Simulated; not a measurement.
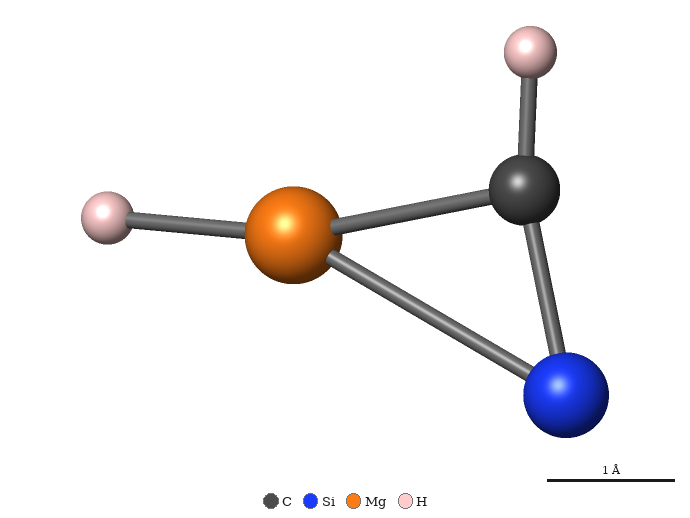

Computed geometry: PBE0-D4/def2-TZVP optimisation. No frequency run is at hand to confirm it as a minimum.

Count the atoms of each element.

Answer. CH₂MgSi, 5 atoms: 1 carbon, 2 hydrogen, 1 magnesium and 1 silicon.

How many bonds of each kind are drawn?

Answer. 1 C–Si, 1 Mg–H, 1 Mg–Si, 1 C–H, 1 C–Mg. Sticks follow a distance rule.

How many atoms are distinct by symmetry?

Answer. 5: 1 C, 1 Si, 1 Mg, 1 H, 1 H.

What is the point group of this geometry?

Answer. Cs.

More results for the same structure follow; atom numbers are the same in all pictures, views and colours differ.

## Shape

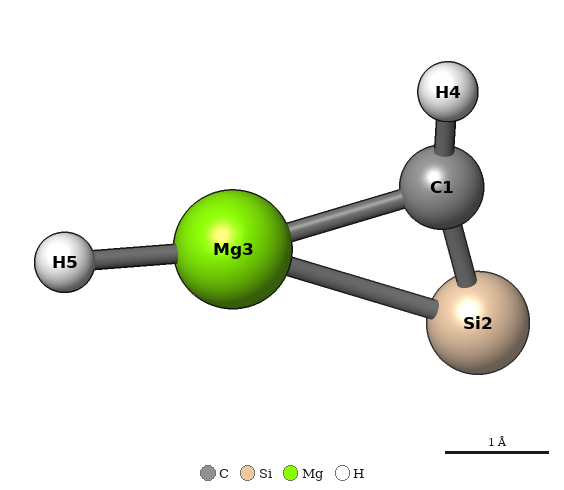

Numbered structure. No frequency run is at hand to confirm it as a minimum.

Give the bond lengths.

| bond | length (Å) |
| --- | --- |
| C1–Si2 | 1.654 |
| C1–Mg3 | 2.141 |
| C1–H4 | 1.086 |
| Si2–Mg3 | 2.763 |
| Mg3–H5 | 1.698 |

## Electronic properties

No frequency run is at hand to confirm it as a minimum. Level of theory: RKS PBE0-D4/def2-TZVPP.

What is the HOMO energy (Kohn–Sham orbital)?

Answer. −6.85 eV.

Estimate the LUMO energy (Kohn–Sham orbital).

Answer. −2.02 eV.

## Dipole moment

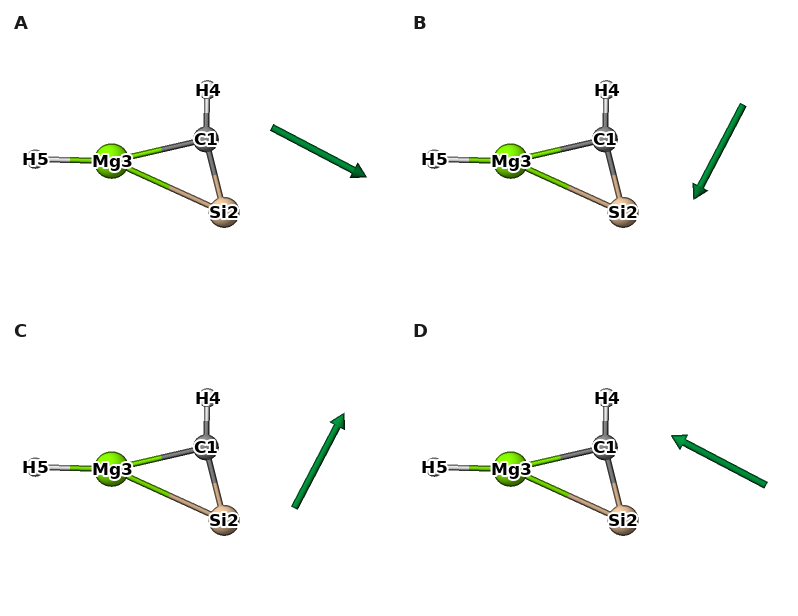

The same molecule four times, each with an arrow. No frequency run is at hand to confirm it as a minimum. Method: RKS PBE0-D4/def2-TZVP.

Which arrow points along the dipole moment, from the negative to the positive end?

Answer. C. The dipole moment is 0.46 D; it points from the side of H5 to the side of H4 (the outermost atoms at the two ends).

## Charges

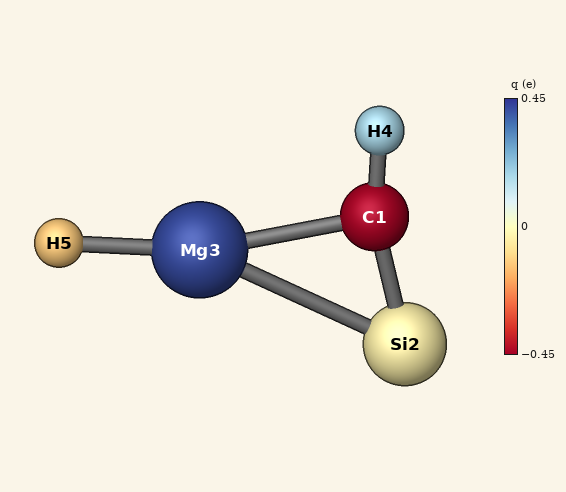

Atoms are coloured by their Mulliken charges. No frequency run is at hand to confirm it as a minimum. Method: RKS PBE0-D4/def2-TZVP.

Give the Mulliken charges atom by atom.

| atom | value (e) |
| --- | --- |
| C1 | −0.44 |
| Si2 | −0.04 |
| Mg3 | 0.42 |
| H4 | 0.18 |
| H5 | −0.12 |

Mulliken values depend strongly on the basis set and can even reverse the polarity of a bond.

Wall time of the runs with 5 atoms in the input: PBE0-D4/def2-TZVPP, 1.4 s; PBE0-D4/def2-TZVP relaxation, 25 s. They ran on 2 threads of Arm Neoverse V2. Launch command: `dft run in.yaml --threads 2 --pin off --events-out ev --progress --plain --max-ram 4352MiB`. Each time covers all that its run computed. The hosts were shared with other jobs. The program was a development build.
